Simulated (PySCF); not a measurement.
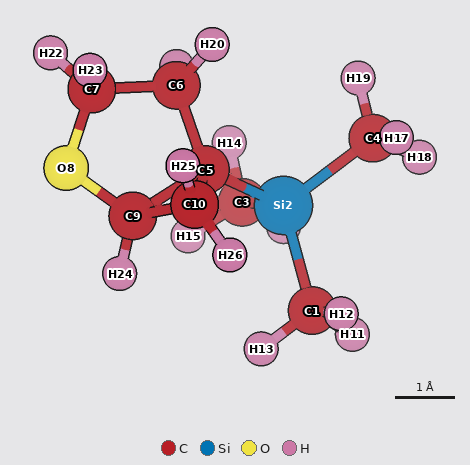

Figure 1. The structure (ball-and-stick view, seen at a tilt; atoms are numbered from 1 in the order of the input). Bond lengths as drawn: C–C 1.50 to 1.54 Å, C–H 1.08 to 1.10 Å, C–O 1.40 to 1.42 Å and C–Si 1.89 to 1.91 Å.

## C₈H₁₆OSi: NMR shielding calculation

C₈H₁₆OSi, SMILES C[Si](C)(C)[C@@]12CCO[C@@H]1C2, computed with GIAO PBE0/6-31G* NMR shielding, non-relativistic, gas phase (PySCF 2.14.0).

The geometry comes from this level: GFN2-xTB. Figures and captions count atoms from 1; the log counts them from 0 in places.

Output:
```
coarse grid: 21320 points
cycle   1  E = -678.5564244318  dE =  1.234e+00  |g| = 7.330e-01  |ddm| = 4.477e+00
cycle   2  E = -678.5183320891  dE =  3.809e-02  |g| = 8.648e-01  |ddm| = 1.479e+00
cycle   3  E = -678.6815669791  dE = -1.632e-01  |g| = 1.112e-01  |ddm| = 8.469e-01
cycle   4  E = -678.6837293586  dE = -2.162e-03  |g| = 3.637e-02  |ddm| = 1.186e-01
cycle   5  E = -678.6840169535  dE = -2.876e-04  |g| = 6.833e-03  |ddm| = 4.076e-02
cycle   6  E = -678.6840257273  dE = -8.774e-06  |g| = 2.884e-03  |ddm| = 1.010e-02
final grid: 198752 points
cycle   7  E = -678.5882367978  dE = -4.234e-05  |g| = 1.362e-02  |ddm| = 3.452e-02
cycle   8  E = -678.5882003243  dE =  3.647e-05  |g| = 1.909e-02  |ddm| = 3.053e-02
cycle   9  E = -678.5882806250  dE = -8.030e-05  |g| = 1.930e-03  |ddm| = 1.814e-02
cycle  10  E = -678.5882814445  dE = -8.195e-07  |g| = 2.184e-04  |ddm| = 1.903e-03
cycle  11  E = -678.5882814540  dE = -9.574e-09  |g| = 5.661e-05  |ddm| = 2.785e-04
cycle  12  E = -678.5882814546  dE = -5.584e-10  |g| = 2.867e-05  |ddm| = 9.596e-05
```

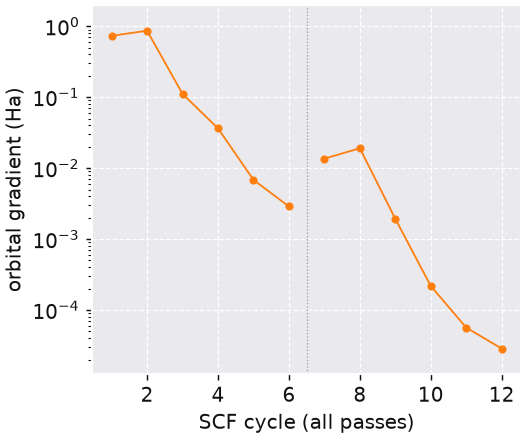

Figure 2. Convergence of the self-consistent field: orbital gradient against the SCF cycle. The dotted line marks the change from a coarse to the final integration grid. The first 6 cycles use a coarse grid, the final grid takes over at cycle 7, and the field converges after 12 cycles in all.

```
converged SCF energy = -678.5882814546

GIAO shielding tensors (ppm)
atom      isotropic    diamagn.    paramagn.     s11        s22        s33       span
  0 C      199.358     252.287     -52.929    197.430    198.419    202.225      4.795
  1 Si     408.750     882.722    -473.972    400.824    408.010    417.415     16.591
  2 C      199.243     252.240     -52.996    194.186    199.678    203.866      9.680
  3 C      197.267     251.672     -54.405    194.962    195.217    201.621      6.659
  4 C      181.996     244.909     -62.913    144.927    174.176    226.884     81.957
  5 C      164.285     248.191     -83.906    139.703    170.723    182.429     42.726
  6 C      132.029     243.926    -111.897     87.856    125.726    182.506     94.650
  7 O      296.615     392.699     -96.083    204.869    334.929    350.049    145.180
  8 C      134.629     254.105    -119.477     82.828    120.100    200.958    118.129
  9 C      183.716     257.763     -74.047    164.133    182.225    204.790     40.656
 10 H       32.525      30.393       2.131     27.793     29.696     40.085     12.292
 11 H       32.618      31.641       0.977     28.102     30.688     39.065     10.963
 12 H       32.860      32.061       0.800     27.838     31.878     38.864     11.026
 13 H       32.216      31.924       0.292     27.532     30.707     38.410     10.879
 14 H       32.369      31.995       0.374     27.376     30.987     38.743     11.367
 15 H       32.488      30.570       1.918     27.801     29.654     40.009     12.209
 16 H       32.210      31.405       0.805     27.766     30.205     38.660     10.894
 17 H       32.387      30.233       2.154     27.718     29.617     39.827     12.110
 18 H       32.223      31.637       0.586     27.558     30.831     38.280     10.722
 19 H       30.605      31.998      -1.393     26.011     28.796     37.009     10.998
 20 H       30.412      32.803      -2.392     24.026     30.589     36.620     12.594
 21 H       28.382      29.007      -0.625     23.158     26.875     35.113     11.955
 22 H       28.729      29.991      -1.261     24.071     26.400     35.718     11.647
 23 H       28.625      32.836      -4.211     22.788     28.492     34.594     11.806
 24 H       31.528      32.901      -1.374     24.775     30.646     39.163     14.388
 25 H       32.155      33.418      -1.264     25.180     30.529     40.754     15.575
```

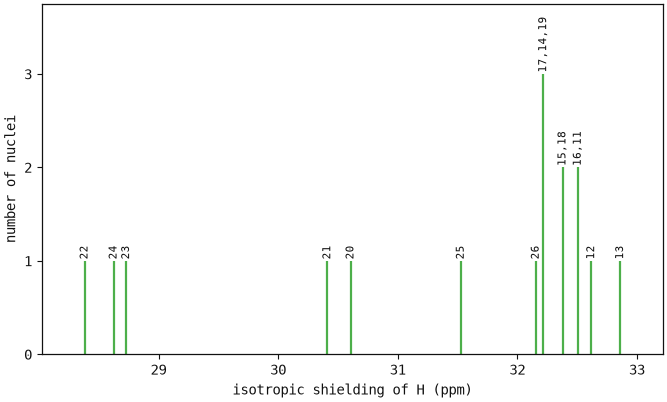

Figure 3. Isotropic shieldings of the hydrogen nuclei in this fixed geometry, labelled by atom number; shielding grows to the right, so chemical shift grows to the left. The least shielded is H22 (28.4 ppm), the most shielded H13 (32.9 ppm).

This output came from the following input.

Input file:
```
{"job": {"xc": "PBE0", "basis": "6-31G*", "kind": "nmr", "pop": false}, "charge": 0, "multiplicity": 1}
C      2.257516    -1.334493     0.203187
Si     1.175363     0.188153    -0.175382
C      1.250154     0.576841    -2.041597
C      1.781952     1.688636     0.835479
C     -0.620211    -0.172395     0.298234
C     -1.663708     0.924098     0.163333
C     -2.980400     0.157456    -0.070982
O     -2.643829    -1.132413    -0.550253
C     -1.349576    -1.421695    -0.117240
C     -0.994065    -1.222702     1.322405
H      3.270667    -1.186562    -0.156998
H      2.318070    -1.528461     1.269488
H      1.868217    -2.228558    -0.273942
H      0.704661     1.484027    -2.282828
H      0.821326    -0.228703    -2.630078
H      2.274646     0.717101    -2.372377
H      1.720016     1.502242     1.903323
H      2.816003     1.922501     0.603005
H      1.190901     2.574179     0.622819
H     -1.727126     1.554009     1.050191
H     -1.425808     1.556013    -0.692980
H     -3.623918     0.627843    -0.818008
H     -3.549164     0.068458     0.864308
H     -0.910892    -2.222008    -0.694253
H     -1.778253    -1.003704     2.030625
H     -0.203586    -1.837250     1.723792
```

The first line tells a small driver script what to run in PySCF; the rest is the geometry in Å.

Command:
```bash
OMP_NUM_THREADS=1 python <driver script> task.json out
```

Key numbers:

```json
{"quantity": "outcome", "value": "converged"}
{"quantity": "total energy", "value": "−678.588281 hartree"}
{"quantity": "HOMO", "value": "−6.27 eV"}
{"quantity": "LUMO", "value": "2.23 eV"}
{"quantity": "dipole moment", "value": "1.55 D"}
{"quantity": "isotropic shielding, C", "value": "132.0 to 199.4 ppm"}
{"quantity": "isotropic shielding, Si", "value": "408.7 ppm"}
{"quantity": "isotropic shielding, O", "value": "296.6 ppm"}
{"quantity": "isotropic shielding, H", "value": "28.4 to 32.9 ppm"}
{"quantity": "hardware", "value": "1 CPU thread, shared host"}
{"quantity": "wall time", "value": "36 s"}
{"quantity": "peak memory", "value": "0.91 GiB"}
```

Hardware: one thread of Arm Neoverse V1. The machine was shared with other jobs.
